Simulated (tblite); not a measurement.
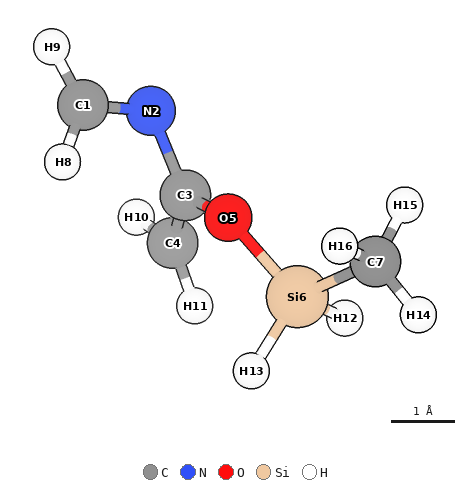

Fig. 1: The starting structure (ball-and-stick view, seen at a tilt; atoms are numbered from 1 in the order of the input). Bond lengths as drawn: C–C 1.32 Å, C–H 1.06 to 1.12 Å, C–N 1.31 to 1.46 Å, C–O 1.36 Å, C–Si 1.89 Å, H–Si 1.45 to 1.49 Å and O–Si 1.70 Å.

## Geometry relaxation of C4H9NOSi

System: C4H9NOSi, SMILES C=NC(=C)O[SiH2]C.
Method: GFN2-xTB geometry optimisation, gas phase (tblite 0.8.0).

It belongs to a series of runs on one base structure; here: H on Si replaced by CH3.

**The input**
```
{"job": {"kind": "relax", "xc": "GFN2-xTB", "basis": "xTB"}, "charge": 0, "multiplicity": 1}
C     -2.609800     1.620800     0.298200
N     -2.096300     0.880500    -0.647200
C     -1.200600    -0.145800    -0.110300
C     -1.658900    -1.381000    -0.031100
O      0.041300     0.264800     0.262000
Si     1.440500    -0.664300     0.503800
C      2.916200     0.426200     0.048900
H     -2.311400     1.373500     1.312700
H     -3.280200     2.405700     0.041000
H     -2.677300    -1.557600    -0.349600
H     -1.098800    -2.214400     0.345300
H      1.535500    -1.850400    -0.320200
H      1.513900    -1.031700     1.942400
H      3.830200    -0.167900     0.263200
H      2.777900     0.709600    -1.000000
H      2.870100     1.340900     0.696900
```

The first line tells a small driver script what to run in tblite; the rest is the geometry in Å.

Hardware: 1 CPU thread, shared host.

Command:
```bash
OMP_NUM_THREADS=1 python <driver script> task.json out
```

**Output**
```
step      E/eV     max force
  0    -594.38900    3.607
  1    -594.53416    3.371
  2    -594.65231    0.645
  3    -594.71244    0.575
  4    -594.75945    0.775
  5    -594.78024    0.557
  6    -594.79847    0.369
  7    -594.81552    0.506
  8    -594.82933    0.370
  9    -594.83806    0.241
 10    -594.84493    0.224
 11    -594.85076    0.198
 12    -594.85665    0.206
 13    -594.86245    0.218
 14    -594.86750    0.180
 15    -594.87202    0.207
 16    -594.87598    0.150
 17    -594.87868    0.127
 18    -594.88049    0.109
 19    -594.88196    0.116
 20    -594.88346    0.109
 21    -594.88504    0.097
 22    -594.88648    0.103
 23    -594.88771    0.098
 24    -594.88881    0.106
 25    -594.88958    0.075
 26    -594.89004    0.039
 27    -594.89035    0.040
 28    -594.89061    0.043
 29    -594.89091    0.052
 30    -594.89125    0.064
 31    -594.89162    0.059
 32    -594.89197    0.050
 33    -594.89233    0.045
 34    -594.89276    0.067
 35    -594.89337    0.090
 36    -594.89416    0.085
 37    -594.89498    0.084
 38    -594.89575    0.079
 39    -594.89656    0.096
 40    -594.89752    0.118
 41    -594.89851    0.101
 42    -594.89932    0.065
 43    -594.89993    0.058
 44    -594.90058    0.076
 45    -594.90126    0.080
 46    -594.90174    0.056
 47    -594.90201    0.039
 48    -594.90221    0.039
 49    -594.90246    0.052
 50    -594.90279    0.056
 51    -594.90311    0.054
 52    -594.90341    0.063
 53    -594.90374    0.056
 54    -594.90412    0.058
 55    -594.90448    0.048
 56    -594.90477    0.039
 57    -594.90504    0.049
 58    -594.90541    0.068
 59    -594.90599    0.091
 60    -594.90673    0.080
 61    -594.90750    0.070
 62    -594.90840    0.098
 63    -594.90961    0.137
 64    -594.91068    0.359
 65    -594.91323    0.201
 66    -594.91679    0.154
 67    -594.92017    0.699
 68    -594.92361    0.428
 69    -594.93127    0.187
 70    -594.93585    0.493
 71    -594.94203    0.359
 72    -594.95653    0.442
 73    -594.96349    0.277
 74    -594.97443    0.300
 75    -594.98668    0.471
 76    -595.00959    0.232
 77    -595.01721    0.568
 78    -595.01894    0.395
 79    -595.02400    0.168
 80    -595.02688    0.377
 81    -595.03187    0.389
 82    -595.04005    0.255
 83    -595.04433    0.171
 84    -595.04901    0.178
 85    -595.05523    0.157
 86    -595.06159    0.138
 87    -595.06443    0.147
 88    -595.06651    0.154
 89    -595.06799    0.323
 90    -595.06739    0.215
 91    -595.07081    0.123
 92    -595.07185    0.150
 93    -595.07375    0.157
 94    -595.07522    0.138
 95    -595.07771    0.123
 96    -595.08017    0.106
 97    -595.08216    0.086
 98    -595.08327    0.078
 99    -595.08354    0.188
100    -595.08464    0.104
101    -595.08543    0.054
102    -595.08677    0.101
103    -595.08749    0.063
104    -595.08790    0.062
105    -595.08825    0.056
106    -595.08896    0.053
107    -595.08962    0.060
108    -595.09029    0.064
109    -595.09070    0.050
110    -595.09106    0.051
111    -595.09146    0.043
112    -595.09182    0.044
113    -595.09208    0.031
114    -595.09225    0.022
115    -595.09238    0.031
116    -595.09245    0.031
117    -595.09255    0.025
118    -595.09266    0.037
119    -595.09275    0.038
120    -595.09286    0.035
121    -595.09295    0.024
122    -595.09303    0.025
123    -595.09312    0.024
124    -595.09324    0.027
125    -595.09339    0.037
126    -595.09359    0.043
127    -595.09382    0.036
128    -595.09404    0.028
129    -595.09420    0.024
130    -595.09432    0.024
131    -595.09444    0.034
132    -595.09460    0.050
133    -595.09488    0.063
134    -595.09524    0.060
135    -595.09557    0.048
136    -595.09579    0.026
137    -595.09592    0.025
138    -595.09604    0.031
139    -595.09615    0.026
140    -595.09626    0.021
141    -595.09634    0.016
142    -595.09637    0.014
143    -595.09643    0.013
144    -595.09649    0.018
145    -595.09654    0.020
146    -595.09658    0.021
147    -595.09661    0.017
148    -595.09664    0.016
149    -595.09670    0.020
150    -595.09678    0.024
151    -595.09686    0.023
152    -595.09691    0.012
153    -595.09693    0.009
```

**Trajectory as extended XYZ (Å, eV, eV/Å), 7 of the 154 frames kept, from step=0 to step=153**
```
16
Properties=species:S:1:pos:R:3:forces:R:3 step=0 energy=-594.38900
C    -2.6098    1.6208    0.2982    1.7510  -2.3100  -2.1460
N    -2.0963    0.8805   -0.6472    0.0670   0.8820   2.9140
C    -1.2006   -0.1458   -0.1103   -0.1400   0.7970  -0.5270
C    -1.6589   -1.3810   -0.0311   -0.5530  -0.2810  -0.1370
O     0.0413    0.2648    0.2620    0.4260  -0.7560  -0.2500
Si    1.4405   -0.6643    0.5038   -0.8330   0.6520   0.4680
C     2.9162    0.4262    0.0489   -0.4970   0.3080   0.7600
H    -2.3114    1.3735    1.3127   -0.3710   0.5600   0.2610
H    -3.2802    2.4057    0.0410   -0.2530   0.2680  -0.0200
H    -2.6773   -1.5576   -0.3496    0.2130  -0.1060   0.0480
H    -1.0988   -2.2144    0.3453    0.1160   0.0970   0.0060
H     1.5355   -1.8504   -0.3202   -0.2500  -0.2700  -0.1850
H     1.5139   -1.0317    1.9424   -0.2020   0.0690  -0.3240
H     3.8302   -0.1679    0.2632   -0.5760   0.8400  -0.4640
H     2.7779    0.7096   -1.0000    0.6680   0.0260   0.3800
H     2.8701    1.3409    0.6969    0.4340  -0.7780  -0.7830
16
Properties=species:S:1:pos:R:3:forces:R:3 step=26 energy=-594.89004
C    -2.5532    1.6556    0.3345    0.0330   0.0070  -0.0200
N    -2.0023    0.8696   -0.4661   -0.0090  -0.0030   0.0340
C    -1.1939   -0.2030   -0.0799    0.0100  -0.0160  -0.0340
C    -1.6574   -1.4468   -0.0402    0.0010   0.0000   0.0270
O     0.0890    0.1607    0.1210   -0.0130  -0.0110  -0.0240
Si    1.4246   -0.7039    0.4840   -0.0140  -0.0130  -0.0200
C     2.8557    0.4539    0.0654   -0.0090   0.0100   0.0120
H    -2.4771    1.5995    1.4245    0.0050   0.0020  -0.0240
H    -3.1555    2.4539   -0.0786   -0.0030   0.0090   0.0230
H    -2.6930   -1.6507   -0.2364    0.0330   0.0040   0.0040
H    -1.0053   -2.2682    0.1855   -0.0370   0.0060   0.0100
H     1.5053   -1.9280   -0.3154    0.0110  -0.0280  -0.0110
H     1.3791   -1.0429    1.9105   -0.0020  -0.0190   0.0030
H     3.7980   -0.0535    0.2430    0.0000   0.0130   0.0130
H     2.8379    0.7644   -0.9751   -0.0140   0.0050   0.0100
H     2.8407    1.3483    0.6794    0.0080   0.0330  -0.0020
16
Properties=species:S:1:pos:R:3:forces:R:3 step=51 energy=-594.90311
C    -2.4433    1.6736    0.3138   -0.0350   0.0020   0.0230
N    -1.9886    0.8396   -0.4977   -0.0070   0.0000  -0.0170
C    -1.1983   -0.2496   -0.1178   -0.0130  -0.0220  -0.0480
C    -1.7046   -1.4684    0.0228    0.0080  -0.0040   0.0120
O     0.1041    0.0751   -0.0220   -0.0190   0.0100   0.0030
Si    1.4328   -0.7618    0.4138   -0.0030   0.0350   0.0000
C     2.7940    0.5119    0.1083    0.0070  -0.0060   0.0040
H    -2.2965    1.6346    1.3959    0.0240   0.0210   0.0280
H    -3.0412    2.4887   -0.0702    0.0040   0.0160  -0.0250
H    -2.7578   -1.6379   -0.0902    0.0030  -0.0080  -0.0010
H    -1.0706   -2.3038    0.2446    0.0060  -0.0180   0.0090
H     1.6168   -1.9643   -0.4020   -0.0090  -0.0050  -0.0160
H     1.3099   -1.1452    1.8242    0.0220  -0.0140   0.0140
H     3.7657    0.0892    0.3398   -0.0020  -0.0020   0.0030
H     2.8073    0.8296   -0.9308    0.0140   0.0080   0.0270
H     2.6628    1.3976    0.7235    0.0010  -0.0110  -0.0170
16
Properties=species:S:1:pos:R:3:forces:R:3 step=76 energy=-595.00959
C    -2.2725    1.7635    0.2361    0.1520   0.0580  -0.0330
N    -2.2893    0.6111   -0.2687   -0.0150   0.0850   0.0340
C    -1.3351   -0.3505    0.0049   -0.0410   0.0960   0.0040
C    -1.7080   -1.6285    0.0746    0.1160  -0.0170   0.0480
O    -0.0637    0.1029    0.1414   -0.0490  -0.1510  -0.0640
Si    1.3364   -0.7266    0.2872    0.1000   0.1650   0.0540
C     2.7130    0.5692    0.2135    0.0940   0.0090  -0.1190
H    -1.5405    2.1143    0.9774   -0.1110  -0.0500  -0.1980
H    -3.0314    2.4645   -0.0904    0.0280  -0.0740   0.1170
H    -2.7330   -1.9058   -0.0776    0.0170   0.0460   0.0170
H    -1.0006   -2.3892    0.3452   -0.0140  -0.0430  -0.0910
H     1.5511   -1.7088   -0.7815   -0.1360   0.0090   0.0350
H     1.3089   -1.3712    1.5994    0.0380  -0.1230   0.0710
H     3.6273    0.1103    0.5841   -0.0610   0.0850  -0.0120
H     2.9163    0.9025   -0.8051   -0.0910  -0.0360   0.1410
H     2.5133    1.4513    0.8152   -0.0260  -0.0590  -0.0060
16
Properties=species:S:1:pos:R:3:forces:R:3 step=102 energy=-595.08677
C    -2.1078    1.7964    0.1544    0.0140   0.0240   0.0050
N    -2.3417    0.5656    0.0167   -0.0660  -0.0760   0.0060
C    -1.3519   -0.3932    0.1018   -0.0260  -0.0190  -0.0070
C    -1.7122   -1.6772    0.0901   -0.0320   0.0200  -0.0270
O    -0.0740    0.0387    0.1853    0.0090   0.0040   0.0080
Si    1.3357   -0.7719    0.2800    0.0270  -0.0280   0.0200
C     2.5995    0.6306    0.2907   -0.0040  -0.0060   0.0120
H    -1.1276    2.2272    0.3602    0.0270   0.0140  -0.0070
H    -2.9443    2.4740    0.0695    0.0020   0.0170  -0.0040
H    -2.7495   -1.9341    0.0109   -0.0370  -0.0030   0.0070
H    -0.9879   -2.4653    0.1601    0.0150  -0.0100   0.0060
H     1.4855   -1.6687   -0.8691    0.0220   0.0090  -0.0200
H     1.3782   -1.5650    1.5142   -0.0110   0.0210   0.0000
H     3.5486    0.2733    0.6734    0.0240   0.0150  -0.0040
H     2.7750    1.0289   -0.7037   -0.0110   0.0030  -0.0080
H     2.2669    1.4496    0.9216    0.0450   0.0170   0.0120
16
Properties=species:S:1:pos:R:3:forces:R:3 step=128 energy=-595.09404
C    -2.0870    1.7863    0.1379    0.0080  -0.0150   0.0180
N    -2.3551    0.5546    0.0822   -0.0050   0.0060  -0.0100
C    -1.3704   -0.4141    0.1125    0.0030  -0.0070   0.0110
C    -1.7474   -1.6930    0.0757    0.0010   0.0080  -0.0060
O    -0.0877    0.0093    0.1779    0.0160   0.0070  -0.0030
Si    1.3419   -0.7612    0.3013    0.0140  -0.0200  -0.0130
C     2.5989    0.6516    0.3055   -0.0090  -0.0180   0.0010
H    -1.0823    2.2034    0.2196    0.0000   0.0040  -0.0110
H    -2.9145    2.4790    0.1081   -0.0080   0.0100  -0.0040
H    -2.7921   -1.9294    0.0238   -0.0050  -0.0090  -0.0040
H    -1.0342   -2.4950    0.0951    0.0130   0.0160   0.0080
H     1.5410   -1.6539   -0.8456   -0.0060   0.0030   0.0050
H     1.3781   -1.5428    1.5418   -0.0050   0.0120   0.0030
H     3.5734    0.2755    0.5988   -0.0020   0.0040  -0.0080
H     2.7044    1.0984   -0.6792   -0.0150   0.0080   0.0170
H     2.3252    1.4404    1.0005    0.0000  -0.0100  -0.0040
16
Properties=species:S:1:pos:R:3:forces:R:3 step=153 energy=-595.09693
C    -2.0878    1.7873    0.1261    0.0000   0.0020   0.0060
N    -2.3554    0.5549    0.0858   -0.0020  -0.0050  -0.0070
C    -1.3671   -0.4105    0.0995   -0.0010   0.0020   0.0050
C    -1.7355   -1.6918    0.0709   -0.0010   0.0030   0.0080
O    -0.0842    0.0163    0.1424    0.0000   0.0050   0.0050
Si    1.3362   -0.7620    0.3158   -0.0010  -0.0050   0.0000
C     2.5956    0.6460    0.3078   -0.0010   0.0010  -0.0030
H    -1.0817    2.2065    0.1731   -0.0020   0.0020  -0.0020
H    -2.9171    2.4789    0.1157   -0.0010   0.0030  -0.0060
H    -2.7779   -1.9415    0.0358    0.0000   0.0000  -0.0040
H    -1.0105   -2.4832    0.0841   -0.0050  -0.0050  -0.0010
H     1.5486   -1.6877   -0.8012    0.0030  -0.0030  -0.0040
H     1.3397   -1.5024    1.5813    0.0060  -0.0050   0.0010
H     3.5938    0.2488    0.4568    0.0030   0.0060   0.0010
H     2.5919    1.1835   -0.6359    0.0000   0.0030  -0.0010
H     2.4038    1.3660    1.0980    0.0020  -0.0050   0.0030
```

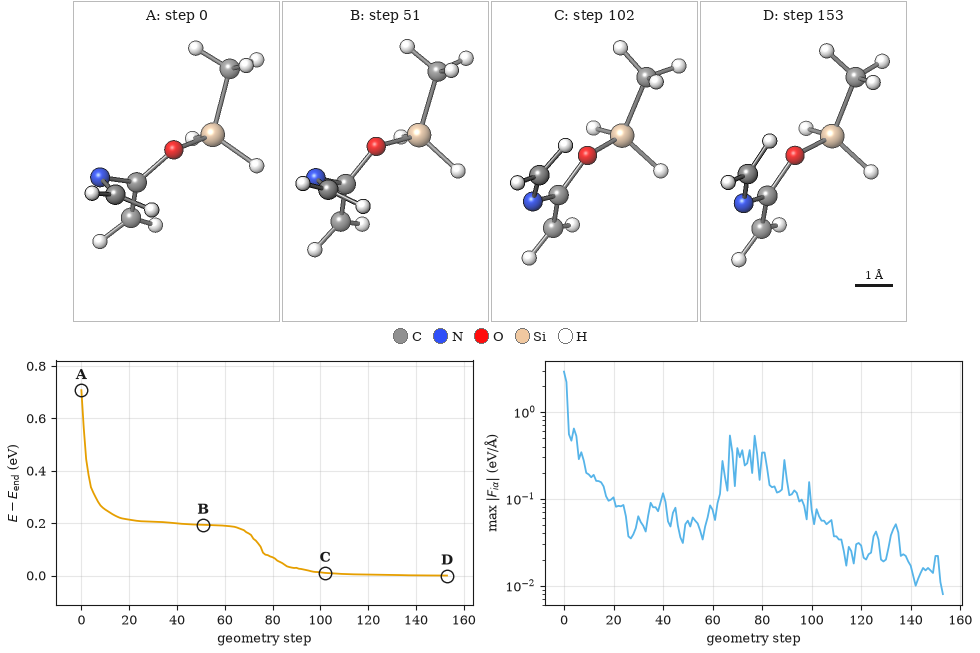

Fig. 2: Frames of the relaxation (ball-and-stick view, seen at a tilt) above the curves, on which the letters mark them (steps are counted from 0).

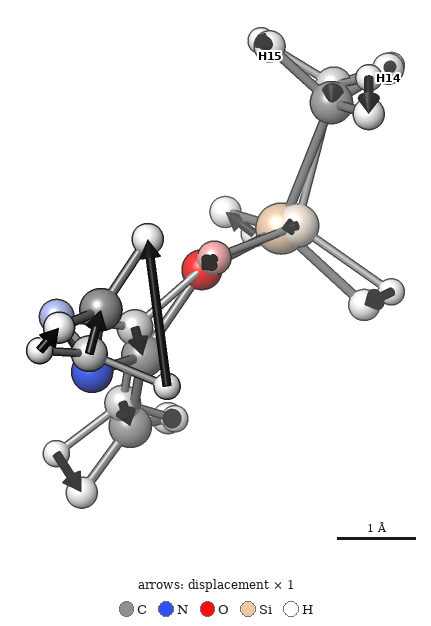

Fig. 3: Start (faint) and end (solid) with the displacements as black arrows, at true length (ball-and-stick view, seen at a tilt). The two geometries are laid on each other by the best rigid fit. The largest move after the best rigid fit is that of H8, 1.92 Å. By element the largest moves are H 1.92 Å, N 0.85 Å, C 0.60 Å, O 0.30 Å, Si 0.23 Å. Distances before and after: N2–C3 1.464 → 1.382 Å, O5–Si6 1.697 → 1.629 Å, C1–N2 1.306 → 1.262 Å, C7–H16 1.122 → 1.086 Å. Among the angles that change: C1–N2–C3 111.9° → 122.0°, N2–C1–H8 116.0° → 124.9°, H14–C7–H15 115.3° → 107.7°. The energy falls by 0.708 eV in 153 geometry steps. Largest force component: 2.9 eV/Å at the start, 0.008 eV/Å at the end. (Atoms are counted from 1 in the order of the input.)

**Summary**

| quantity | value |
| --- | --- |
| outcome | converged |
| total energy | −595.0969 eV |
| wall time | 3.6 s |
| peak memory | 0.18 GiB |

Hardware used: one thread of Intel Xeon at 2.5 GHz. The machine was shared with other jobs.
